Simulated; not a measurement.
**What other settings do to the phonons of LaBi (model cell, started as NiAs type)**

Aim: a phonon run on LaBi (model cell, started as NiAs type) at the usual settings, then tests of other inputs against it.

Main program and level: unnamed code; DFT PBEsol, scalar-relativistic, plane waves, PAW.

The structure was built from a prototype and need not be the compound's stable phase.

**1. Set-up**

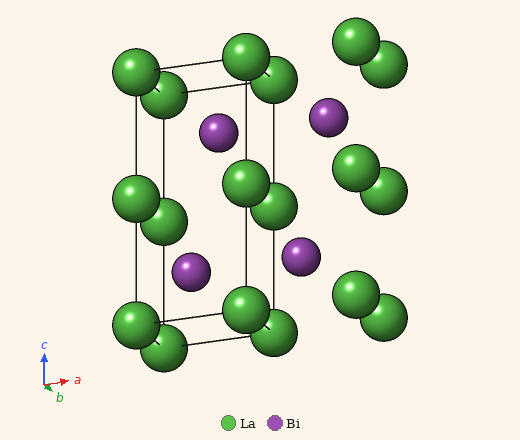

The starting structure, seen from a free direction (lanthanum green, bismuth purple). 2×1×1 cells are drawn. Some periodic images of atoms are drawn too.

As a file:

```cif
data_structure
_symmetry_space_group_name_H-M 'P 1'
_symmetry_Int_Tables_number 1
_cell_length_a 4.5747
_cell_length_b 4.5747
_cell_length_c 8.0581
_cell_angle_alpha 90.000
_cell_angle_beta 90.000
_cell_angle_gamma 120.000
_cell_volume 146.04
loop_
_atom_site_label
_atom_site_type_symbol
_atom_site_fract_x
_atom_site_fract_y
_atom_site_fract_z
_atom_site_occupancy
La1 La 0.00000 0.00000 0.00000 1
La2 La 0.00000 0.00000 0.50000 1
Bi3 Bi 0.33333 0.66667 0.25000 1
Bi4 Bi 0.66667 0.33333 0.75000 1
```

**2. The dispersion**

The cell comes from relaxations at this level that are not shown. The mesh has a single point along some directions, so zone-edge points there are not solved. Linear response on a 2×2×1 q mesh gives force constants as far as a supercell of that size would.

The input, input.yaml:

```yaml
crystal:
  lattice:
    - [4.574673627, 2.8909e-06, 0.0]
    - [-2.2873393171, 3.9617821295, 0.0]
    - [0.0, 0.0, 8.0581060837]
  atoms:
    - { symbol: La, position: [0.0, 0.0, 0.0] }
    - { symbol: La, position: [0.0, 0.0, 0.5] }
    - { symbol: Bi, position: [0.3333333333, 0.6666666667, 0.25] }
    - { symbol: Bi, position: [0.6666666667, 0.3333333333, 0.75] }
kpoints:
  mp_grid: { grid: [10, 10, 6] }
hamiltonian:
  xc: pbesol
scf:
  occupations: { method: methfessel_paxton, width: 0.15 }
output:
  eigenvalues: true
phonons:
  method: dfpt
  qmesh: [2, 2, 1]
  temperatures: { t_max: 1000, t_step: 50 }
  qpath:
    path:
      - [[0.0, 0.0, 0.0], [0.5, 0.0, 0.0], [0.33333333, 0.33333333, 0.0], [0.0, 0.0, 0.0], [0.0, 0.0, 0.5], [0.5, 0.0, 0.5], [0.33333333, 0.33333333, 0.5], [0.0, 0.0, 0.5]]
      - [[0.5, 0.0, 0.5], [0.5, 0.0, 0.0]]
      - [[0.33333333, 0.33333333, 0.5], [0.33333333, 0.33333333, 0.0]]
    npoints: 10
```

Started as:

```console
$ dft run input.yaml --threads 4 --pin off --max-ram 7168MiB --backend cpu --events-out ev --progress --plain --runs-dir out
```

Numbers of over 12 decimals in the logs are rounded to 6 here.

Output:

```text
Engine: dft, aarch64-unknown-linux-gnu
Pseudopotentials: kind: paw
Pseudopotential: La, paw, valence charge 11, recommended cutoff 420 eV (normal), La.paw
Pseudopotential: Bi, paw, valence charge 15, recommended cutoff 420 eV (normal), Bi.paw
Functional definition: PBEsol
  exchange = pbesol_x
  correlation = pbesol_c
Crystal: 4 atoms, lattice volume = 146.044 Å³
Basis set: ecut = 420 eV, 2889 PW (Γ), exchange–correlation on 64×64×108 points (8 copies of the dense FFT grid, shifted against one another)
Bands: 32, of which v1, the nominal top of the filled ones, is band 26 counted from 1 (25 counted from 0)
Symmetry: 24 space group operations
k-points: 56 of 600
Non-local potential: La, projectors of the file, l = 0: 3, l = 1: 2, l = 2: 2, l = 3: 3
Non-local potential: Bi, projectors of the file, l = 0: 2, l = 1: 2, l = 2: 2, l = 3: 2
PAW form: soft (Blöchl's): semilocal exchange-correlation on the pseudo side does not see the compensation charge
PAW frozen core: La, regenerated for the run's functional, and the local potential with it (the file was generated under x = pbe(κ = 0.804, μ = 0.219515), c = pbe(β = 0.066725))
PAW frozen core: Bi, regenerated for the run's functional, and the local potential with it (the file was generated under x = pbe(κ = 0.804, μ = 0.219515), c = pbe(β = 0.066725))
PAW one-centre angular grid: La, 590 points (default); XC on 64 Gauss nodes
PAW one-centre angular grid: Bi, 590 points (default); XC on 64 Gauss nodes
Initial density: superposition of atomic densities (neutral atoms: chi_scale 0, normalization atom), corrected by the library's trained network
Initial wavefunctions: pseudopotential atomic-orbital guess
Functional: x = pbesol(κ = 0.804, μ = 0.123457), c = pbesol(β = 0.046)
SCF iter   1: F=—  HF=-36810.204791 eV  |F-HF|=—  |Δ(HF+E_count)|=         —  Δρ=2.05e-3  dr2=7.47e-3  ethr=1.77e-3  ⟨swp⟩=5.3  Hψ=7722  notcnv=0
preconditioner: auto → Kerker (q_TF=auto, 2.297 Å⁻¹)  [metal: Δε(μ)=0.027 eV  Ē_g=5.054 eV  σ=0.150 eV  W_gap=0.15  n_scr=34 (ndim 8)  ℏωp=12.3 eV  f_vac=0.000  D(μ)=0.91/eV (n_scr^D=2)]
SCF iter   2: F=—  HF=-36810.203928 eV  |F-HF|=—  |Δ(HF+E_count)|=   8.62e-4  S|Δr|=    0.00e0  Δρ=1.16e-3  dr2=2.02e-3  ethr=1.44e-5  ⟨swp⟩=2.2  Hψ=3870  notcnv=0  defer=22
SCF iter   3: F=—  HF=-36810.204047 eV  |F-HF|=—  |Δ(HF+E_count)|=   1.19e-4  S|Δr|=    0.00e0  Δρ=2.57e-4  dr2=1.02e-4  ethr=3.88e-6  ⟨swp⟩=2.9  Hψ=3237  notcnv=0  defer=22
SCF iter   4: F=—  HF=-36810.204061 eV  |F-HF|=—  |Δ(HF+E_count)|=   1.43e-5  S|Δr|=    0.00e0  Δρ=5.45e-5  dr2=9.13e-6  ethr=1.97e-7  ⟨swp⟩=2.1  Hψ=2199  notcnv=0  defer=22
SCF iter   5: F=—  HF=-36810.204050 eV  |F-HF|=—  |Δ(HF+E_count)|=   1.13e-5  S|Δr|=    0.00e0  Δρ=2.07e-5  dr2=1.11e-6  ethr=1.76e-8  ⟨swp⟩=2.0  Hψ=3084  notcnv=0  defer=22
SCF iter   6: F=—  HF=-36810.204063 eV  |F-HF|=—  |Δ(HF+E_count)|=   1.34e-5  S|Δr|=    0.00e0  Δρ=6.52e-6  dr2=1.06e-7  ethr=2.13e-9  ⟨swp⟩=2.2  Hψ=2290  notcnv=0  defer=24
SCF iter   7: F=—  HF=-36810.204063 eV  |F-HF|=—  |Δ(HF+E_count)|=   8.18e-9  S|Δr|=    0.00e0  Δρ=2.66e-6  dr2=2.33e-8  ethr=2.05e-10  ⟨swp⟩=2.2  Hψ=2840  notcnv=0  defer=24
SCF iter   8: F=—  HF=-36810.204063 eV  |F-HF|=—  |Δ(HF+E_count)|=   1.68e-9  S|Δr|=    0.00e0  Δρ=5.51e-7  dr2=5.74e-10  ethr=4.48e-11  ⟨swp⟩=2.0  Hψ=2204  notcnv=0  defer=24
SCF iter   9: F=—  HF=-36810.204063 eV  |F-HF|=—  |Δ(HF+E_count)|=  1.24e-10  S|Δr|=    0.00e0  Δρ=1.53e-7  dr2=3.33e-11  ethr=1.10e-12  ⟨swp⟩=2.0  Hψ=3190  notcnv=0  defer=24
SCF iter  10: F=-36810.204063 eV  HF=-36810.204063 eV  |F-HF|=1.46e-11  |Δ(HF+E_count)|=  2.91e-11  S|Δr|=    0.00e0  Δρ=3.47e-8  dr2=2.95e-12  ethr=1.00e-12  ⟨swp⟩=15.3  Hψ=11581  notcnv=0
SCF 1 converged in 10 iterations: F = -36810.204063 eV  dr2 = 2.95e-12
  greatest PAW one-centre occupation: 0.986 electrons in one spin orbital (limit 2), on the Bi atom at site 3 (counted from 0), in its partial waves of l = 2
phonons: the bands overlap, so this run is a metal and interpolates without the dipole-dipole term. If the crystal is really an insulator or semiconductor, its LO-TO splitting is missing
NSCF: frozen V_eff on 56 k-points
WARN: eigensolver did not converge in 3 slots of this pass, the one above among them; of largest residual over every band (k=4): 1 band(s) unlocked (lowest unlocked band 31, counted from 0; max residual 1.22e-3 eV among the unlocked bands, 1.22e-3 eV over every band); of lowest unlocked band (k=3): band 31
NSCF: frozen V_eff on 304 k-points
DFPT response loops at q = (0, 0, 0) (fractional): preconditioner auto → Kerker (q_TF=auto, 2.297 Å⁻¹) (partly filled bands, converged f_vac=0.000); β = 1.00, the filter's whole step (`scf.mixing.beta` (0.50) is not read by the response loops under this deck's `scf.mixing.preconditioner`; to damp them name `kerker` or `kerker_dos`, under which they read `scf.mixing.beta`, and type it under 1.00, their step now; both keys bind the ground state too); Broyden in place of MSR1
NSCF: frozen V_eff on 608 k-points
DFPT response loops at q = (0, -0.5, 0) (fractional): mixed as the last ones told, above
SCF converged after 10 iterations
Stability not checked: this state was not tested for a lower state beside it, because cold or Methfessel-Paxton smearing, or corrected tetrahedra, fill the levels in a way that the test cannot read (fill_not_monotonic; see scf.lower_state_search)
Free energy (F): -36810.204063 eV
Harris-Foulkes:  -36810.204063 eV  (|F-HF|=1.46e-11)
Internal energy: -36810.203801 eV  (E = F + TS)
E sigma→0 (E₀):  -36810.203998 eV
Entropy (-TS):   -0.000262 eV (-0.065 meV/atom)
Fermi energy:    9.767682 eV
--- Per-component energies (eV) ---
  E_band       = -309.795242
  E_kinetic    = 991.637642
  E_local      = -3967.314905  (includes V_loc(G=0)·N_el)
  E_nonlocal   = 1314.102250
  E_hartree    = 1319.720369
  E_xc         = -575.212354
  E_vxc        = -580.617631  (∫ρ·V_xc dr)
  E_paw        = -31678.996604  (= ΣΔE_a)
  E_vpaw       = -707.042377  (= ΣTr[D̂ρ^β])
  E_aug_tail   = -0.000941  (compensation charges beyond the density's cutoff)
  E_ewald      = -4214.657782
  E_core_change = 0.518523  (= ΣΔE_core)
  E_smearing   = -0.000262  (= −TS)
  E_closure    = 0.000000  (closes the sum)
  Σ components = -36810.204063   (vs F -36810.204063, Δ=0.00e0)
--- Band table (eV; the first three rows and the last of 56) ---
  k-point 0: bands = [... 22 lower, 8.4041, 9.5969, 9.7990, 10.1001, 10.1001, 11.1966, 11.1966, 11.2816, ... 2 higher]
  k-point 1: bands = [... 22 lower, 8.4766, 9.1490, 9.8799, 9.8799, 10.0451, 11.2356, 11.2356, 11.3172, ... 2 higher]
  k-point 2: bands = [... 22 lower, 8.6888, 8.6888, 9.4485, 9.4485, 10.4251, 11.2146, 11.3299, 11.3299, ... 2 higher]
  k-point 55: bands = [... 22 lower, 8.0990, 8.0990, 8.4772, 8.4772, 10.9958, 10.9958, 11.3401, 11.3401, ... 2 higher]
--- Phonons (Γ-DFPT): 4 representative perturbations + reference (Σ response iterations 12) ---
  ASR residual: 2.913e-5 → 0.000e0 eV/Å²; symmetrization residual: 2.476e-5 eV/Å²
  ASR residual per site (eV/Å²): 2.91e-5 2.91e-5 1.73e-5 1.73e-5
  Γ frequencies (cm⁻¹): 0.00 0.00 0.00 64.96 64.96 65.33 65.33 74.22 74.22 91.25 111.32 137.85
--- Phonons (arbitrary-q DFPT): 2 irreducible q on the 2×2×1 mesh ---
  q = [0.0000, 0.0000, 0.0000] (star 1, of the zone-centre solve; hermiticity 7.33e-6, symmetrization 5.92e-7): -0.00 -0.00 0.00 64.96 64.96 65.33 65.33 74.22 74.22 91.25 111.32 137.85
  q = [0.0000, -0.5000, 0.0000] (star 3, 6 solved perturbations in 1320 linear systems a pass and spin channel, the states on 304 of 600 k-point pairs; hermiticity 1.06e-5, symmetrization 1.28e-6): 34.90 48.34 51.43 70.48 74.41 79.99 81.42 83.24 86.92 114.53 122.10 127.02
  sum rule: each row above includes the acoustic sum rule's correction from the zone centre's row sums; it moved no ω² by more than (0.24 cm⁻¹)²
  mesh force constants: q→R imaginary residual 1.32e-17; ASR residual 2.913e-5 → 0.000e0 eV/Å²; symmetrization residual 3.109e-15 eV/Å²
  interpolated dispersion: 93 rows × 12 modes
  density of states and harmonic sums: on the 16×16×8 q-mesh, interpolated from the force constants of a 2×2×1 supercell (no non-analytic term)
  largest difference from the sums on the solved wave vectors: F 1.73e-1 eV, S 2.38e-4 and C_V 6.45e-5 eV/K
  zero-point energy: 0.058871 eV/cell   skipped modes (ω ≤ 0): 3   left out of the sums: 1.22e-4 of the cell's modes: C_V's classical limit lies that fraction below 3 k_B per atom; for a crystal, a wire or a layer, F and S can be off by more, and a phonons.interpolated_qmesh denser along its periods is the remedy for the sampling
```

Elapsed: 9.3 min, on 4 threads of Arm Neoverse V2, shared host; peak memory 3.7 GiB; 24 min of CPU time.

This step gave:

```
volume per atom                                               : 36.51 Å³
gap on the k-mesh                                             : 0 eV
sum-rule residual before enforcement                          : 2.91e-5 eV/Å²
point group                                                   : 6/mmm
highest optical mode at the zone centre (no LO-TO term)       : 137.8 cm⁻¹
lowest optical zone-centre mode                               : 64.96 cm⁻¹
lowest mode on the q mesh (acoustic modes at Γ apart)         : 34.9 cm⁻¹
highest frequency at a solved wavevector (no LO-TO term at Γ) : 137.8 cm⁻¹
```

Frequencies (cm⁻¹) solved at each irreducible wavevector; negative means imaginary. Frequencies by wavevector, by row:

| q in reciprocal lattice units | star | mode 1 | mode 2 | mode 3 | mode 4 | mode 10 | mode 11 | mode 12 |
| --- | --- | --- | --- | --- | --- | --- | --- | --- |
| 0 0 0 | 1 | 0 | 0 | 0 | 65 | 91.2 | 111.3 | 137.8 |
| 0 -0.5 0 | 3 | 34.9 | 48.3 | 51.4 | 70.5 | 114.5 | 122.1 | 127 |

Symmetry leaves 2 wavevectors to solve. The lowest mode among them, the acoustic zeros apart, lies at q = (0, -0.5, 0) and is real, 34.9 cm⁻¹.

**3. Test: response accuracy high**

The change under test: response accuracy high. The key sets when the response loops end.

input.yaml, as its differences from that of step 2:

```diff
@@ -28 +28,2 @@
     npoints: 10
+  response_accuracy: high
```

Output:

```text
[...]
Crystal: 4 atoms, lattice volume = 146.044 Å³
Basis set: ecut = 420 eV, 2889 PW (Γ), exchange–correlation on 64×64×108 points (8 copies of the dense FFT grid, shifted against one another)
Bands: 32, of which v1, the nominal top of the filled ones, is band 26 counted from 1 (25 counted from 0)
Symmetry: 24 space group operations
k-points: 56 of 600
[...]
SCF iter   1: F=—  HF=-36810.204791 eV  |F-HF|=—  |Δ(HF+E_count)|=         —  Δρ=2.05e-3  dr2=7.47e-3  ethr=1.77e-3  ⟨swp⟩=5.3  Hψ=7722  notcnv=0
[...]
SCF iter  10: F=-36810.204063 eV  HF=-36810.204063 eV  |F-HF|=1.46e-11  |Δ(HF+E_count)|=  2.91e-11  S|Δr|=    0.00e0  Δρ=3.47e-8  dr2=2.95e-12  ethr=1.00e-12  ⟨swp⟩=15.3  Hψ=11581  notcnv=0
SCF 1 converged in 10 iterations: F = -36810.204063 eV  dr2 = 2.95e-12
[...]
NSCF: frozen V_eff on 56 k-points
[...]
SCF converged after 10 iterations
[...]
Free energy (F): -36810.204063 eV
[...]
Internal energy: -36810.203801 eV  (E = F + TS)
E sigma→0 (E₀):  -36810.203998 eV
Entropy (-TS):   -0.000262 eV (-0.065 meV/atom)
Fermi energy:    9.767682 eV
[...]
--- Band table (eV; the first three rows and the last of 56) ---
  k-point 0: bands = [... 22 lower, 8.4041, 9.5969, 9.7990, 10.1001, 10.1001, 11.1966, 11.1966, 11.2816, ... 2 higher]
  k-point 1: bands = [... 22 lower, 8.4766, 9.1490, 9.8799, 9.8799, 10.0451, 11.2356, 11.2356, 11.3172, ... 2 higher]
  k-point 2: bands = [... 22 lower, 8.6888, 8.6888, 9.4485, 9.4485, 10.4251, 11.2146, 11.3299, 11.3299, ... 2 higher]
  k-point 55: bands = [... 22 lower, 8.0990, 8.0990, 8.4772, 8.4772, 10.9958, 10.9958, 11.3401, 11.3401, ... 2 higher]
[...]
ASR residual: 3.407e-5 → 0.000e0 eV/Å²; symmetrization residual: 1.143e-7 eV/Å²
  ASR residual per site (eV/Å²): 3.41e-5 3.41e-5 3.07e-6 3.07e-6
[...]
--- Phonons (arbitrary-q DFPT): 2 irreducible q on the 2×2×1 mesh ---
[...]
interpolated dispersion: 93 rows × 12 modes
[...]
```

Wall time 9.5 min (4 threads); peak memory 3.7 GiB; 30 min of CPU time.

Numbers from this step:

- sum-rule residual before enforcement: 3.41e-5 eV/Å²

Frequencies (cm⁻¹) solved at each irreducible wavevector; negative means imaginary. Frequencies by wavevector, by row:

| q in reciprocal lattice units | star | mode 1 | mode 2 | mode 3 | mode 4 | mode 10 | mode 11 | mode 12 |
| --- | --- | --- | --- | --- | --- | --- | --- | --- |
| 0 0 0 | 1 | 0 | 0 | 0 | 65 | 91.2 | 111.3 | 137.8 |
| 0 -0.5 0 | 3 | 34.9 | 48.3 | 51.4 | 70.5 | 114.5 | 122.1 | 127 |

Patterns of degenerate modes are one choice out of their space. The modes at Γ (shares of kinetic energy by element, %):

| mode | frequency (cm⁻¹) | symmetry | La % | Bi % |
| --- | --- | --- | --- | --- |
| 1 | 0.0 | acoustic | 40 | 60 |
| 2 | 0.0 | acoustic | 40 | 60 |
| 3 | 0.0 | acoustic | 40 | 60 |
| 4 | 65.0 | E2g | 0 | 100 |
| 5 | 65.0 | E2g | 0 | 100 |
| 6 | 65.3 | E2u | 100 | 0 |
| 7 | 65.3 | E2u | 100 | 0 |
| 8 | 74.2 | E1u | 60 | 40 |
| 9 | 74.2 | E1u | 60 | 40 |
| 10 | 91.2 | B1g | 0 | 100 |
| 11 | 111.3 | A2u | 60 | 40 |
| 12 | 137.8 | B2u | 100 | 0 |

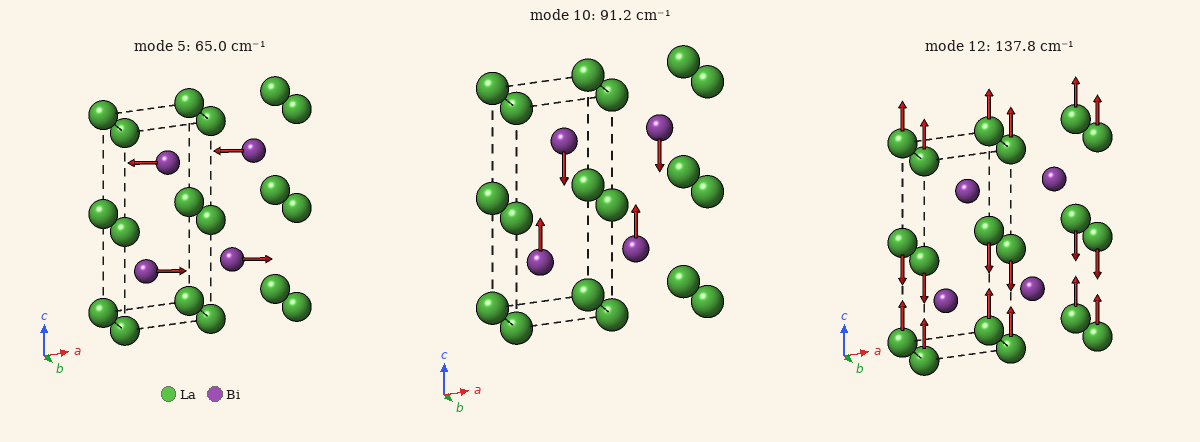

Displacement patterns of modes 5, 10 and 12 at Γ; arrows are exaggerated. 2×1×1 cells are drawn. Some periodic images of atoms are drawn too.

With response accuracy high the modes on the same q mesh, paired by rank, move by less than 0.1 cm⁻¹.

(Part 1 of 2 ends here.)

[Logs are printed without paths, hosts, clocks, repeated set-up lines and the standing remarks that a program may print on its own settings, such as how far it seeks lower states.]

[Hosts, paths, dates, database ids (printed as entryN), source tags and the programs' standing remarks are cut or masked in the printed files.]
